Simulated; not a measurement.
**Geometry relaxation of Mg4O (part 4 of 5)**

Continued. System: Mg4O (slab, 15 atoms in the cell). Method: DFT PBE+D3(BJ), scalar-relativistic, plane waves, PAW, no spin polarisation; cutoff 420 eV, 3×4×1 k-mesh, Gaussian smearing of 0.1 eV. The structure derives from an entry of the Crystallography Open Database. The input holds or restrains some coordinates. It belongs to a series of runs on one base structure; here: 1 O3 a cell, tilted, over a hollow Mg-Mg-Mg site.

Geometry of the input (Å; fractional positions):
```
6.2975  0.0000  0.0000
0.0000  5.0546  0.0000
0.0000  0.0000  25.8904
Mg 0.5000  0.7500  0.3090
Mg 0.0000  0.7500  0.3090
Mg 0.7500  0.2500  0.3441
Mg 0.2500  0.2500  0.3441
Mg 0.7500  0.7500  0.4143
Mg 0.2500  0.7500  0.4143
Mg 0.0000  0.2500  0.4465
Mg 0.5000  0.2500  0.4465
Mg 0.0000  0.7500  0.5212
Mg 0.5000  0.7500  0.5212
Mg 0.2500  0.2500  0.5504
Mg 0.7500  0.2500  0.5504
O  0.0000  0.0833  0.6222
O  0.0256  -0.0718  0.6647
O  0.2055  -0.1187  0.6812
```

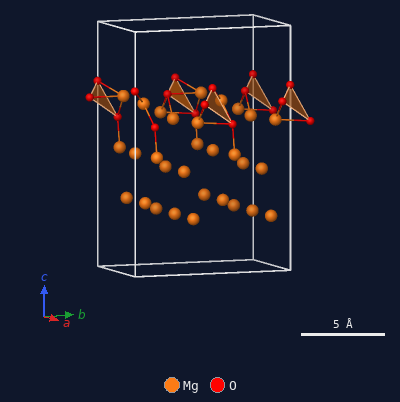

*The geometry at step 21 of the log (polyhedral view of the 1 × 2 repeat of the cell, with the vacuum cut short, seen slightly off an axis; polyhedra are completed across the faces of the cell).*

Trajectory as extended XYZ, continued
```
15
Lattice="6.2975 0.0000 0.0000 0.0000 5.0546 0.0000 0.0000 0.0000 25.8904" Properties=species:S:1:pos:R:3:forces:R:3 step=13 energy=-24785.72969
Mg    3.1488    3.7909    8.0000    0.0288   0.0196  -0.1125
Mg    0.0000    3.7909    8.0000   -0.0276   0.0057  -0.1006
Mg    4.7231    1.2636    8.9090   -0.0241  -0.0242  -0.0218
Mg    1.5744    1.2636    8.9090    0.0165  -0.0150   0.0085
Mg    4.7231    3.7909   10.7269    0.0681  -0.1024   0.3817
Mg    1.5744    3.7909   10.7269   -0.1237  -0.1082   0.3810
Mg    0.0090    1.2837   12.0326    0.0506   0.2263  -0.5810
Mg    3.1312    1.2130   11.7399    0.0178   0.0101  -0.0463
Mg   -0.0442    3.8633   13.7039   -0.0379   0.1679   0.2307
Mg    3.0620    3.6655   13.6187    0.0126  -0.0106   0.1266
Mg    1.5732    1.1130   15.0635   -0.2299   0.2207  -0.0763
Mg    4.5790    1.3080   14.7726    0.2508  -0.1835   0.0991
O    -0.0205    0.8015   13.9087    0.0451  -0.0832   0.5570
O     0.3333   -0.2911   16.8809    0.1515   0.3401  -0.8139
O     1.6171   -0.3414   16.3591   -0.1951  -0.4633  -0.0334
15
Lattice="6.2975 0.0000 0.0000 0.0000 5.0546 0.0000 0.0000 0.0000 25.8904" Properties=species:S:1:pos:R:3:forces:R:3 step=14 energy=-24785.97938
Mg    3.1488    3.7909    8.0000    0.0362   0.0267  -0.1153
Mg    0.0000    3.7909    8.0000   -0.0342   0.0174  -0.1016
Mg    4.7231    1.2636    8.9090   -0.0319  -0.0315  -0.0267
Mg    1.5744    1.2636    8.9090    0.0271  -0.0205   0.0079
Mg    4.7231    3.7909   10.7269    0.0550  -0.0772   0.3959
Mg    1.5744    3.7909   10.7269   -0.0909  -0.0823   0.3992
Mg    0.0171    1.3100   12.0054    0.0314   0.1696  -0.3781
Mg    3.1388    1.2149   11.7377    0.0196   0.0042  -0.0175
Mg   -0.0455    3.8993   13.7510    0.0251   0.0899   0.2514
Mg    3.0702    3.6614   13.6498    0.0089  -0.0087   0.1073
Mg    1.5766    1.1505   15.0430   -0.0980   0.1453   0.1060
Mg    4.6199    1.2779   14.8082    0.1908  -0.1305   0.1477
O     0.0028    0.8357   13.8978   -0.0134  -0.0250   0.1892
O     0.3051   -0.2473   16.6934   -1.1362   0.4807  -0.3026
O     1.5781   -0.4086   16.2444    1.0121  -0.5608  -0.6642
15
Lattice="6.2975 0.0000 0.0000 0.0000 5.0546 0.0000 0.0000 0.0000 25.8904" Properties=species:S:1:pos:R:3:forces:R:3 step=15 energy=-24786.34549
Mg    3.1488    3.7909    8.0000    0.0422   0.0359  -0.1132
Mg    0.0000    3.7909    8.0000   -0.0399   0.0330  -0.1012
Mg    4.7231    1.2636    8.9090   -0.0452  -0.0419  -0.0280
Mg    1.5744    1.2636    8.9090    0.0411  -0.0268   0.0069
Mg    4.7231    3.7909   10.7269    0.0267  -0.0584   0.4086
Mg    1.5744    3.7909   10.7269   -0.0414  -0.0570   0.4164
Mg    0.0239    1.3342   11.9803    0.0166   0.1165  -0.2548
Mg    3.1454    1.2157   11.7384    0.0145   0.0058   0.0066
Mg   -0.0365    3.9202   13.8190    0.1224   0.1875   0.4118
Mg    3.0767    3.6560   13.6839    0.0059   0.0041   0.0995
Mg    1.5758    1.1797   15.0561   -0.2387  -0.0692   0.3324
Mg    4.6627    1.2460   14.8580    0.3006  -0.1734   0.1867
O     0.0225    0.8668   13.8693   -0.0384   0.0741  -0.0301
O     0.2490   -0.1768   16.5199   -0.7135   0.5261  -0.5269
O     1.5549   -0.4990   16.1042    0.5523  -0.5550  -0.8168
15
Lattice="6.2975 0.0000 0.0000 0.0000 5.0546 0.0000 0.0000 0.0000 25.8904" Properties=species:S:1:pos:R:3:forces:R:3 step=16 energy=-24786.81850
Mg    3.1488    3.7909    8.0000    0.0399   0.0377  -0.1083
Mg    0.0000    3.7909    8.0000   -0.0377   0.0364  -0.0948
Mg    4.7231    1.2636    8.9090   -0.0515  -0.0476  -0.0274
Mg    1.5744    1.2636    8.9090    0.0463  -0.0228   0.0043
Mg    4.7231    3.7909   10.7269    0.0041  -0.0406   0.4208
Mg    1.5744    3.7909   10.7269    0.0024  -0.0308   0.4357
Mg    0.0288    1.3547   11.9582    0.0048   0.0989  -0.2379
Mg    3.1504    1.2168   11.7427    0.0014   0.0087   0.0246
Mg   -0.0160    3.9492   13.9070    0.2321   0.2920   0.6017
Mg    3.0837    3.6517   13.7177    0.0173   0.0276   0.0907
Mg    1.5533    1.2010   15.0915   -0.2573  -0.2050   0.3549
Mg    4.7136    1.2110   14.9122    0.3474  -0.2250   0.1529
O     0.0381    0.9037   13.8320   -0.0427   0.1960  -0.1325
O     0.2004   -0.1189   16.3453   -0.4757   0.4412  -0.4835
O     1.5286   -0.5925   15.9351    0.1744  -0.5681  -1.0067
15
Lattice="6.2975 0.0000 0.0000 0.0000 5.0546 0.0000 0.0000 0.0000 25.8904" Properties=species:S:1:pos:R:3:forces:R:3 step=17 energy=-24787.25649
Mg    3.1488    3.7909    8.0000    0.0343   0.0317  -0.1087
Mg    0.0000    3.7909    8.0000   -0.0324   0.0284  -0.0904
Mg    4.7231    1.2636    8.9090   -0.0473  -0.0455  -0.0289
Mg    1.5744    1.2636    8.9090    0.0397  -0.0132   0.0017
Mg    4.7231    3.7909   10.7269   -0.0050  -0.0198   0.4283
Mg    1.5744    3.7909   10.7269    0.0277  -0.0053   0.4476
Mg    0.0310    1.3716   11.9329   -0.0069   0.0880  -0.2473
Mg    3.1525    1.2182   11.7480   -0.0120   0.0084   0.0364
Mg    0.0133    3.9871   13.9997    0.2646   0.2668   0.5663
Mg    3.0921    3.6506   13.7432    0.0815   0.0369   0.0558
Mg    1.5265    1.2056   15.1307   -0.1010  -0.1502   0.1475
Mg    4.7611    1.1777   14.9522    0.2289  -0.1897   0.0452
O     0.0480    0.9442   13.7950    0.0077   0.2667  -0.0241
O     0.1621   -0.0867   16.2202   -0.2752   0.2576  -0.2609
O     1.4957   -0.6754   15.7617   -0.2024  -0.5615  -0.9721
15
Lattice="6.2975 0.0000 0.0000 0.0000 5.0546 0.0000 0.0000 0.0000 25.8904" Properties=species:S:1:pos:R:3:forces:R:3 step=18 energy=-24787.55080
Mg    3.1488    3.7909    8.0000    0.0339   0.0264  -0.1111
Mg    0.0000    3.7909    8.0000   -0.0324   0.0208  -0.0909
Mg    4.7231    1.2636    8.9090   -0.0399  -0.0438  -0.0368
Mg    1.5744    1.2636    8.9090    0.0288  -0.0074  -0.0064
Mg    4.7231    3.7909   10.7269   -0.0081   0.0059   0.4398
Mg    1.5744    3.7909   10.7269    0.0415   0.0242   0.4493
Mg    0.0300    1.3851   11.9000   -0.0205   0.0173  -0.0343
Mg    3.1500    1.2200   11.7536   -0.0160   0.0028   0.0381
Mg    0.0512    4.0316   14.0842   -0.0581   0.0143   0.0294
Mg    3.1127    3.6563   13.7508    0.1683   0.0256   0.0199
Mg    1.5217    1.1846   15.1465    0.0632  -0.0813   0.0913
Mg    4.7889    1.1502   14.9600    0.0246  -0.0865   0.0449
O     0.0564    0.9935   13.7815    0.0882   0.3011  -0.0950
O     0.1360   -0.0599   16.1778   -0.1389   0.2083  -0.1346
O     1.4305   -0.7717   15.6051   -0.1367  -0.4275  -0.6033
15
Lattice="6.2975 0.0000 0.0000 0.0000 5.0546 0.0000 0.0000 0.0000 25.8904" Properties=species:S:1:pos:R:3:forces:R:3 step=19 energy=-24787.71790
Mg    3.1488    3.7909    8.0000    0.0298   0.0188  -0.1163
Mg    0.0000    3.7909    8.0000   -0.0283   0.0117  -0.1053
Mg    4.7231    1.2636    8.9090   -0.0313  -0.0412  -0.0427
Mg    1.5744    1.2636    8.9090    0.0156  -0.0002  -0.0210
Mg    4.7231    3.7909   10.7269   -0.0127   0.0352   0.4592
Mg    1.5744    3.7909   10.7269    0.0545   0.0563   0.4465
Mg    0.0261    1.4013   11.8853   -0.0252  -0.0122  -0.0916
Mg    3.1458    1.2213   11.7628   -0.0185  -0.0074   0.0292
Mg    0.0113    4.0504   14.0377   -0.1937  -0.0017  -0.3837
Mg    3.1714    3.6642   13.7513   -0.0519   0.0398   0.0629
Mg    1.5529    1.1450   15.1528   -0.1225  -0.1382  -0.0255
Mg    4.7927    1.1354   14.9620    0.1870  -0.0786   0.0316
O     0.0748    1.0633   13.7665    0.0646   0.3299  -0.0087
O     0.1163   -0.0490   16.1037   -0.2793   0.2338   0.1081
O     1.3716   -0.8716   15.4488    0.4117  -0.4458  -0.3443
15
Lattice="6.2975 0.0000 0.0000 0.0000 5.0546 0.0000 0.0000 0.0000 25.8904" Properties=species:S:1:pos:R:3:forces:R:3 step=20 energy=-24787.95730
Mg    3.1488    3.7909    8.0000    0.0101   0.0135  -0.1250
Mg    0.0000    3.7909    8.0000   -0.0112   0.0084  -0.1212
Mg    4.7231    1.2636    8.9090   -0.0267  -0.0395  -0.0404
Mg    1.5744    1.2636    8.9090    0.0086   0.0057  -0.0520
Mg    4.7231    3.7909   10.7269   -0.0318   0.0724   0.4818
Mg    1.5744    3.7909   10.7269    0.0610   0.0927   0.4058
Mg    0.0182    1.4142   11.8504   -0.0318  -0.0319  -0.1455
Mg    3.1381    1.2212   11.7759    0.0192  -0.0158   0.0298
Mg   -0.0298    4.0801   13.9192    0.0504  -0.0889  -0.2197
Mg    3.1588    3.6783   13.7716   -0.3058   0.0389   0.2299
Mg    1.5543    1.0891   15.1419   -0.1740  -0.1111   0.0004
Mg    4.8466    1.1142   14.9774    0.2049  -0.0531   0.1756
O     0.0998    1.1689   13.7367    0.0093   0.1751   0.0714
O     0.1101   -0.0681   16.0360   -1.0303   0.7039   0.2375
O     1.3633   -0.9875   15.2902    1.2493  -0.7712  -0.9287
15
Lattice="6.2975 0.0000 0.0000 0.0000 5.0546 0.0000 0.0000 0.0000 25.8904" Properties=species:S:1:pos:R:3:forces:R:3 step=21 energy=-24788.55424
Mg    3.1488    3.7909    8.0000   -0.0015   0.0153  -0.1256
Mg    0.0000    3.7909    8.0000    0.0009   0.0156  -0.1364
Mg    4.7231    1.2636    8.9090   -0.0454  -0.0299  -0.0145
Mg    1.5744    1.2636    8.9090    0.0334  -0.0022  -0.0678
Mg    4.7231    3.7909   10.7269   -0.0548   0.0851   0.5004
Mg    1.5744    3.7909   10.7269    0.0688   0.1043   0.3240
Mg    0.0123    1.4157   11.8352   -0.0694  -0.0383  -0.2736
Mg    3.1374    1.2197   11.7871    0.0890  -0.0034   0.0421
Mg   -0.0270    4.0836   13.8688    0.0657  -0.0266   0.1052
Mg    3.1252    3.6857   13.8080   -0.6304   0.0035   0.4414
Mg    1.5413    1.0655   15.1388   -0.4753  -0.2742   0.0716
Mg    4.8845    1.0924   15.0065    0.4964  -0.0467   0.3124
O     0.1145    1.2421   13.7094   -0.0771   0.1922  -0.0421
O     0.0599   -0.0441   15.9556   -2.2229   1.3539   0.5114
O     1.4143   -1.0772   15.1253    2.8216  -1.3480  -1.6488
15
Lattice="6.2975 0.0000 0.0000 0.0000 5.0546 0.0000 0.0000 0.0000 25.8904" Properties=species:S:1:pos:R:3:forces:R:3 step=22 energy=-24789.58735
Mg    3.1488    3.7909    8.0000    0.0200   0.0229  -0.1287
Mg    0.0000    3.7909    8.0000   -0.0176   0.0174  -0.1617
Mg    4.7231    1.2636    8.9090   -0.0591  -0.0152  -0.0122
Mg    1.5744    1.2636    8.9090    0.0547  -0.0158  -0.0674
Mg    4.7231    3.7909   10.7269   -0.0831   0.0957   0.4940
Mg    1.5744    3.7909   10.7269    0.0812   0.1028   0.2720
Mg    0.0085    1.4162   11.8249   -0.0921  -0.0487  -0.4897
Mg    3.1423    1.2195   11.7927    0.1232   0.0127   0.0891
Mg   -0.0168    4.0874   13.8849    0.1767  -0.0007   0.5643
Mg    3.1084    3.6836   13.8301   -0.4297  -0.1146   0.2702
Mg    1.5111    1.0432   15.1460   -0.7641  -0.5293   0.1109
Mg    4.9126    1.0887   15.0290    0.2906   0.2747   0.1855
O     0.1201    1.2887   13.6775   -0.0320   0.1560   0.0998
O    -0.0406    0.0150   15.9201   -1.9901   1.0890   0.2683
O     1.5200   -1.1625   14.9862    2.7204  -1.0463  -1.4940
15
Lattice="6.2975 0.0000 0.0000 0.0000 5.0546 0.0000 0.0000 0.0000 25.8904" Properties=species:S:1:pos:R:3:forces:R:3 step=23 energy=-24790.23841
Mg    3.1488    3.7909    8.0000    0.0334   0.0229  -0.1249
Mg    0.0000    3.7909    8.0000   -0.0306   0.0118  -0.1745
Mg    4.7231    1.2636    8.9090   -0.0512  -0.0131  -0.0262
Mg    1.5744    1.2636    8.9090    0.0526  -0.0145  -0.0684
Mg    4.7231    3.7909   10.7269   -0.0939   0.1084   0.4925
Mg    1.5744    3.7909   10.7269    0.0889   0.1082   0.2603
Mg    0.0050    1.4113   11.8066   -0.0786  -0.0842  -0.4619
Mg    3.1507    1.2194   11.7979    0.1095   0.0051   0.1182
Mg    0.0051    4.0863   13.9449    0.3190  -0.0550   0.8483
Mg    3.0919    3.6727   13.8418    1.6583  -0.3496  -1.1838
Mg    1.4580    1.0100   15.1613   -0.5945  -0.6526   0.1186
Mg    4.9289    1.1105   15.0450   -0.8202   1.0363  -0.5633
O     0.1185    1.3081   13.6587    0.0732   0.1418   0.2099
O    -0.1621    0.0775   15.9101   -0.2722  -0.1843   0.3818
O     1.6697   -1.2271   14.8797   -0.3943  -0.0821   0.1741
15
Lattice="6.2975 0.0000 0.0000 0.0000 5.0546 0.0000 0.0000 0.0000 25.8904" Properties=species:S:1:pos:R:3:forces:R:3 step=24 energy=-24790.75416
Mg    3.1488    3.7909    8.0000    0.0407   0.0218  -0.1361
Mg    0.0000    3.7909    8.0000   -0.0365   0.0148  -0.1620
Mg    4.7231    1.2636    8.9090   -0.0548  -0.0138  -0.0351
Mg    1.5744    1.2636    8.9090    0.0596  -0.0167  -0.0856
Mg    4.7231    3.7909   10.7269   -0.0663   0.0817   0.4539
Mg    1.5744    3.7909   10.7269    0.0697   0.0879   0.2090
Mg    0.0207    1.3851   11.8118   -0.0770  -0.1032  -0.1626
Mg    3.1598    1.2225   11.7652    0.1110  -0.0043   0.0617
Mg   -0.0511    4.0068   14.0611    0.3614  -0.1340   0.6397
Mg    3.1212    3.6939   13.6479    0.8255  -0.2732  -0.6205
Mg    1.3702    0.8625   15.2638   -0.4406  -0.7619  -0.3880
Mg    4.8544    1.1406   15.0150   -0.5393   0.6929  -0.5974
O     0.0864    1.2905   13.6840    0.1462   0.2531   0.4025
O    -0.3233    0.0027   15.9125   -0.0675  -0.3389   0.1123
O     1.7258   -1.2488   14.7832   -0.3325   0.4923   0.3076
15
Lattice="6.2975 0.0000 0.0000 0.0000 5.0546 0.0000 0.0000 0.0000 25.8904" Properties=species:S:1:pos:R:3:forces:R:3 step=25 energy=-24791.21630
Mg    3.1488    3.7909    8.0000    0.0333   0.0269  -0.1483
Mg    0.0000    3.7909    8.0000   -0.0269   0.0256  -0.1508
Mg    4.7231    1.2636    8.9090   -0.0483  -0.0096  -0.0364
Mg    1.5744    1.2636    8.9090    0.0643  -0.0285  -0.0925
Mg    4.7231    3.7909   10.7269    0.0085   0.0520   0.3781
Mg    1.5744    3.7909   10.7269    0.0317   0.0564   0.1419
Mg    0.0407    1.3499   11.8298   -0.0654  -0.0895  -0.0765
Mg    3.1842    1.2161   11.7323    0.0642  -0.0146  -0.0150
Mg   -0.0610    3.8926   14.2107    0.3200  -0.5625   0.1470
Mg    3.1404    3.6764   13.4795    0.1842  -0.1872   0.0328
Mg    1.2741    0.7011   15.2724   -0.2295  -0.1431  -0.1233
Mg    4.7797    1.2061   14.9041   -0.1432  -0.2207  -0.1680
O     0.0702    1.3040   13.7158    0.3694   0.7585   0.4639
O    -0.4960   -0.0792   15.8716   -0.1855  -0.0057  -0.3099
O     1.8328   -1.1192   14.7609   -0.3762   0.3407  -0.0441
15
Lattice="6.2975 0.0000 0.0000 0.0000 5.0546 0.0000 0.0000 0.0000 25.8904" Properties=species:S:1:pos:R:3:forces:R:3 step=26 energy=-24791.61236
Mg    3.1488    3.7909    8.0000    0.0492   0.0232  -0.1451
Mg    0.0000    3.7909    8.0000   -0.0413   0.0188  -0.1369
Mg    4.7231    1.2636    8.9090   -0.0387  -0.0012  -0.0399
Mg    1.5744    1.2636    8.9090    0.0647  -0.0193  -0.0763
Mg    4.7231    3.7909   10.7269    0.0554   0.0470   0.3437
Mg    1.5744    3.7909   10.7269    0.0148   0.0585   0.1273
Mg    0.0523    1.3389   11.8515   -0.0553  -0.1043   0.1889
Mg    3.1993    1.2053   11.7221    0.0347  -0.0332  -0.0368
Mg   -0.0524    3.7881   14.2566    0.2323  -1.3619  -0.1828
Mg    3.1725    3.6431   13.4434   -0.1537  -0.0667   0.2695
Mg    1.2095    0.6263   15.2822   -0.2724   0.5219  -0.1104
Mg    4.7288    1.1749   14.8158   -0.0572  -0.2034  -0.3096
O     0.1124    1.4870   13.7659    0.1106   1.0598   0.5929
O    -0.5980   -0.1278   15.7997    0.1005  -0.1124  -0.3568
O     1.8398   -1.0821   14.7166   -0.0408   0.1738  -0.1265
15
Lattice="6.2975 0.0000 0.0000 0.0000 5.0546 0.0000 0.0000 0.0000 25.8904" Properties=species:S:1:pos:R:3:forces:R:3 step=27 energy=-24792.14785
Mg    3.1488    3.7909    8.0000    0.0577   0.0209  -0.1442
Mg    0.0000    3.7909    8.0000   -0.0497   0.0108  -0.1234
Mg    4.7231    1.2636    8.9090   -0.0174   0.0047  -0.0388
Mg    1.5744    1.2636    8.9090    0.0491  -0.0113  -0.0552
Mg    4.7231    3.7909   10.7269    0.1094   0.0462   0.3101
Mg    1.5744    3.7909   10.7269   -0.0224   0.0593   0.1267
Mg    0.0582    1.3373   11.9097   -0.0182  -0.1175   0.1365
Mg    3.2078    1.1966   11.7070    0.0073  -0.0241  -0.0548
Mg   -0.0237    3.6223   14.2964    0.3470  -0.9334  -0.1773
Mg    3.1905    3.6262   13.4134   -0.1761  -0.0457   0.2115
Mg    1.1175    0.5865   15.2672   -0.2041   0.6578  -0.1939
Mg    4.6739    1.1157   14.6962   -0.0653  -0.2933  -0.2741
O     0.1184    1.6722   13.8270   -0.0818   0.4343   0.6823
O    -0.6816   -0.2043   15.6980    0.2346  -0.0496  -0.4495
O     1.8664   -1.0414   14.6718   -0.1662   0.2419   0.0471
15
Lattice="6.2975 0.0000 0.0000 0.0000 5.0546 0.0000 0.0000 0.0000 25.8904" Properties=species:S:1:pos:R:3:forces:R:3 step=28 energy=-24792.26378
Mg    3.1488    3.7909    8.0000    0.0587   0.0143  -0.1441
Mg    0.0000    3.7909    8.0000   -0.0524   0.0014  -0.1128
Mg    4.7231    1.2636    8.9090    0.0033   0.0133  -0.0430
Mg    1.5744    1.2636    8.9090    0.0304  -0.0026  -0.0454
Mg    4.7231    3.7909   10.7269    0.1558   0.0176   0.3164
Mg    1.5744    3.7909   10.7269   -0.0720   0.0145   0.1590
Mg    0.0572    1.3049   11.9758    0.0136  -0.0419   0.0703
Mg    3.2052    1.1878   11.6860   -0.0285   0.0188  -0.0380
Mg    0.0539    3.4900   14.3046    0.2403   2.2684   0.6508
Mg    3.1982    3.6116   13.4226   -0.1515  -0.1318   0.0230
Mg    1.0445    0.6501   15.2197   -0.0674  -0.1038  -0.1474
Mg    4.5767    1.0098   14.5643    0.1124  -0.1398  -0.0367
O     0.0544    1.7629   13.9065   -0.0853  -1.9099  -0.4568
O    -0.6972   -0.2384   15.5726   -0.0026  -0.3397  -0.3201
O     1.8966   -0.9716   14.6705   -0.1518   0.3211   0.1249
15
Lattice="6.2975 0.0000 0.0000 0.0000 5.0546 0.0000 0.0000 0.0000 25.8904" Properties=species:S:1:pos:R:3:forces:R:3 step=29 energy=-24792.44282
Mg    3.1488    3.7909    8.0000    0.0626   0.0149  -0.1208
Mg    0.0000    3.7909    8.0000   -0.0588   0.0025  -0.1044
Mg    4.7231    1.2636    8.9090   -0.0041   0.0282  -0.0892
Mg    1.5744    1.2636    8.9090    0.0272  -0.0092  -0.0896
Mg    4.7231    3.7909   10.7269    0.1215   0.0247   0.3409
Mg    1.5744    3.7909   10.7269   -0.1123  -0.0179   0.0992
Mg    0.0378    1.2943   11.9025    0.0188  -0.0392  -0.0401
Mg    3.1674    1.1752   11.6126   -0.0016  -0.0054   0.0128
Mg    0.1039    3.5533   14.2258    0.0525   0.3011  -0.1574
Mg    3.1305    3.5014   13.4385   -0.0528  -0.0301  -0.0237
Mg    0.9020    0.7098   15.2038    0.0619  -0.0792  -0.0412
Mg    4.4977    0.9218   14.4030   -0.0920   0.0846  -0.0223
O    -0.0288    1.7408   13.8164    0.0042  -0.2526   0.1497
O    -0.7949   -0.3109   15.4371    0.0248  -0.0243   0.0261
O     1.8991   -0.7967   14.6295   -0.0505   0.0042   0.0645
```

Time and hardware: the PBE+D3(BJ) relaxation behind this (15 atoms in its input) took 13 min of wall time on 4 threads of Arm Neoverse V1, with a peak memory of 1.7 GiB. Launch command: `dft run input.yaml --threads 4 --pin off --max-ram 10240MiB --backend cpu --events-out ev --progress --plain --runs-dir out`. The host was shared, so the time is rough. The program was a development build.
